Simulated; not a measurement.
# Single-point calculation of C₃H₁₂N₂Si

C₃H₁₂N₂Si, multiplicity 3, set up with UKS wPBEh/def2-SVP.

The geometry comes from this level: PBE0-D4/def2-TZVP.

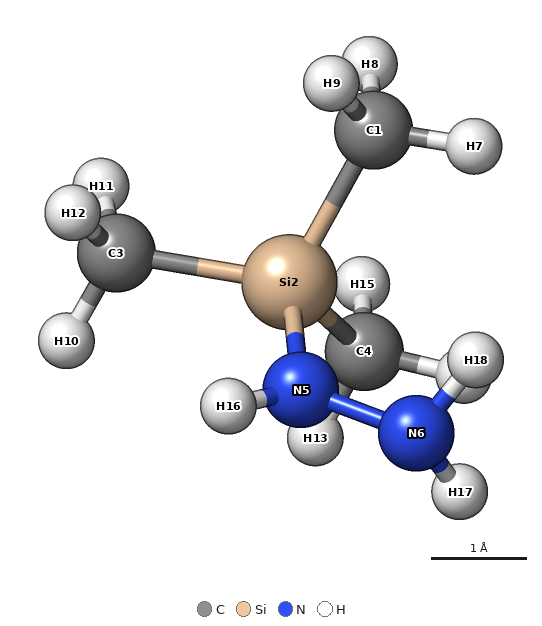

The structure (ball-and-stick view, seen at a tilt; atoms are numbered from 1 in the order of the input). Bond lengths as drawn: C–H 1.09 Å, C–Si 1.87 to 1.88 Å, H–N 1.01 Å, N–N 1.41 Å and N–Si 1.73 Å.

### Input
```yaml
crystal:
  periodic: [true, true, true]
  atoms:
    - {symbol: C, position_ang: [-0.851994, -1.634802, 0.001968]}
    - {symbol: Si, position_ang: [0.226244, -0.099848, -0.061125]}
    - {symbol: C, position_ang: [2.032689, -0.565469, 0.050918]}
    - {symbol: C, position_ang: [-0.149965, 0.803286, -1.657531]}
    - {symbol: N, position_ang: [-0.081442, 0.950799, 1.275916]}
    - {symbol: N, position_ang: [-1.348142, 1.487489, 1.582977]}
    - {symbol: H, position_ang: [-1.915792, -1.378609, 0.006622]}
    - {symbol: H, position_ang: [-0.679731, -2.272775, -0.869735]}
    - {symbol: H, position_ang: [-0.646332, -2.225535, 0.898435]}
    - {symbol: H, position_ang: [2.672293, 0.319154, 0.000444]}
    - {symbol: H, position_ang: [2.312269, -1.227372, -0.772979]}
    - {symbol: H, position_ang: [2.251096, -1.091504, 0.984159]}
    - {symbol: H, position_ang: [0.492798, 1.679465, -1.772752]}
    - {symbol: H, position_ang: [-1.189447, 1.143063, -1.685261]}
    - {symbol: H, position_ang: [0.000780, 0.152793, -2.523570]}
    - {symbol: H, position_ang: [0.536382, 1.006226, 2.067768]}
    - {symbol: H, position_ang: [-1.600588, 2.187755, 0.896273]}
    - {symbol: H, position_ang: [-2.061118, 0.765905, 1.577483]}
basis:
  gaussian: {orbitals: def2-SVP}
magnetization: {spin_polarized: true, initial_magnetization: 2}
hamiltonian: {xc: {name: wPBEh}}
output: {forces: true}
```

Run on 8 threads of Arm Neoverse V2, 23 GiB of memory available, shared host.

Launch command:
```bash
dft run in.yaml --threads 8 --pin off --events-out ev --progress --plain --max-ram 18278MiB
```

### What the program printed
```
Error: YAML parse error: error: line 2 column 3: crystal: missing field `lattice` (a structure is typed as `lattice` and `atoms`, a molecule's as `atoms` in Å alone, or read from a run's directory, `checkpoint`)
 --> <input>:2:3
  |
1 | crystal:
2 |   periodic: [true, true, true]
  |   ^ crystal: missing field `lattice` (a structure is typed as `lattice` and `atoms`, a molecule's as `atoms` in Å alone, or read from a run's directory, `checkpoint`)
3 |   atoms:
4 |     - {symbol: C, position_ang: [-0.851994, -1.634802, 0.001968]}
  |
```

### What the run reported

| quantity | value |
| --- | --- |
| outcome | refused by the program |

### Diagnosis

This input holds a deliberate fault: periodic. The program refused the input: “YAML parse error: error: line 2 column 3: crystal: missing field `lattice` (a structure is typed as `lattice` and `atoms`, a molecule's as `atoms` in Å alone, or read from a run's directory, `checkpoint`) --> <input>:2:3 | 1 | crystal: 2 | periodic: [true, true, true] | ^ crystal: missing field `lattice` (a structure …”

Cost: the run behind this (18 atoms in its input) lasted 0.05 s of wall time on 8 threads of Arm Neoverse V2. The machine was shared, so the time is rough. The program was a development build.
